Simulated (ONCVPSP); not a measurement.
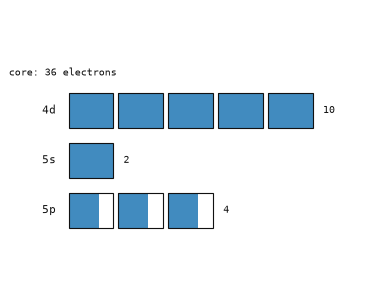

*The valence shells of the reference configuration: a box for each of the 2l + 1 orbitals, shaded by the share of the shell that is filled, with the electron count at the right.*

**Te: pseudopotential generation**

System: tellurium (Te, Z = 52), core [Kr], reference valence 4d10 5s2 5p4, valence charge 16.
Method: ONCV potential, PBEsol, scalar-relativistic, made with ONCVPSP 4.0.1.

## What the run reported

- outcome: ended with an error
- hardware: 1 CPU thread, shared host

## What went wrong

The generator stopped with the message “optimize: ERROR ps0norm > uunorm, code will stop”. In words: the continuity conditions at rc already need more norm inside rc than the all-electron wave has, so norm conservation cannot be met. It was at work on the s channel when it stopped.

## Input file
```
# ATOM AND REFERENCE CONFIGURATION
# atsym  z   nc   nv     iexc    psfile
  Te 52.00    8    3  -116133      upf
#
#   n    l    f
    1    0    2.00
    2    0    2.00
    2    1    6.00
    3    0    2.00
    3    1    6.00
    3    2   10.00
    4    0    2.00
    4    1    6.00
    4    2   10.00
    5    0    2.00
    5    1    4.00
#
# PSEUDOPOTENTIAL AND OPTIMIZATION
# lmax
    2
#
#   l,   rc,      ep,       ncon, nbas, qcut
    0    1.40    0.00    4    8    5.90
    1    1.95    0.00    3    6    4.70
    2    0.85    0.00    5    9   12.20
#
# LOCAL POTENTIAL
# lloc, lpopt,  rc(5),   dvloc0
    4    5    0.80    3.00
#
# VANDERBILT-KLEINMAN-BYLANDER PROJECTORs
# l, nproj, debl
    0    3    1.90
    1    2    2.60
    2    3    2.90
#
# MODEL CORE CHARGE
# icmod, fcfact, rcfact
    3    4.25    1.75
#
# LOG DERIVATIVE ANALYSIS
# epsh1, epsh2, depsh
   -3.00    5.00    0.02
#
# OUTPUT GRID
# rlmax, drl
    6.00    0.01
#
# TEST CONFIGURATIONS
# ncnf
    4
# nvcnf
#   n    l    f
    3
    4    2   10.00
    5    0    2.00
    5    1    3.00
#
    3
    4    2   10.00
    5    0    2.00
    5    1    2.00
#
    3
    4    2   10.00
    5    0    2.00
    5    1    1.00
#
    3
    4    2   10.00
    5    0    2.00
    5    1    0.00
#
```

Command:
```bash
oncvpsp.x < Te.dat > Te.out
```

## Log (extracts)
```
ONCVPSP  (Optimized Norm-Conservinng Vanderbilt PSeudopotential)
scalar-relativistic version 4.0.1

#   n    l    f        energy (Ha)
    1    0    2.00    -1.1617664E+03
    2    0    2.00    -1.7816620E+02
    2    1    6.00    -1.5996305E+02
    3    0    2.00    -3.5446442E+01
    3    1    6.00    -2.9530318E+01
    3    2   10.00    -2.0579464E+01
    4    0    2.00    -6.0322606E+00
    4    1    6.00    -4.1979854E+00
    4    2   10.00    -1.5283290E+00
    5    0    2.00    -5.5683055E-01
    5    1    4.00    -2.1931859E-01

Reference configufation results
  iterations    25
  all-electron total energy (Ha)   -6.79158533D+03

Begin loop to  construct optimized pseudo wave functions
and semi-local pseudopoentials for all angular momenta

   Wellstate for l =  0  n =  6
     eigenvalue =   1.3432
     asymptotic potential =   1.8432
     half-point radius =  2.8229

   Wellstate for l =  0  n =  7
     eigenvalue =   3.2432
     asymptotic potential =   3.7432
     half-point radius =  3.1013

Calculating optimized projector #   1

 for l=   0

    Fraction of norm inside rc  0.146844
    Optimizing pswf for qcut=   5.90 a_B^-1,  ecut=  17.42 Ha

optimize: ERROR ps0norm > uunorm, code will stop
```

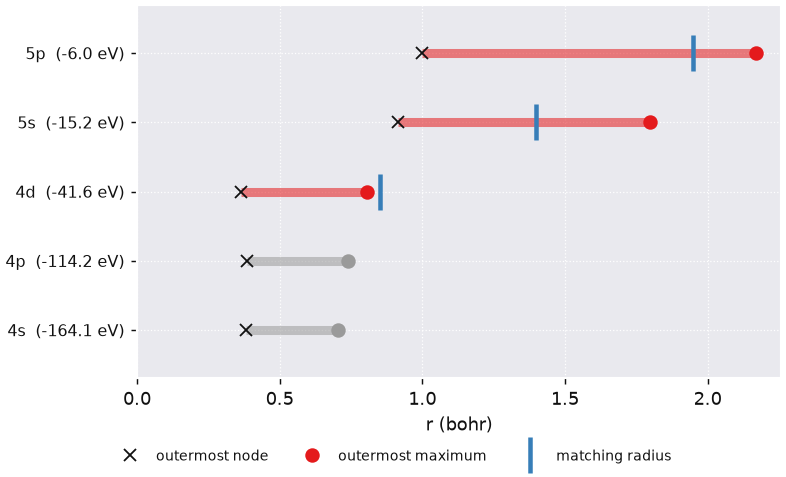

*Outer shells of the all-electron reference atom: each bar runs from the outermost node (or the nucleus) to the outermost maximum of u(r); the tick is the radius chosen for the pseudo-wave. Shells without a tick have no pseudo-wave of their own. Levels, nodes and maxima are from ld1.x, scalar-relativistic.*

- Radii against the shells: 4d: 0.85 bohr, outside the maximum; 5s: 1.40 bohr, between node and maximum; 5p: 1.95 bohr, between node and maximum.

The ONCVPSP run behind this lasted 0.3 s of wall time on one thread (processor not recorded).
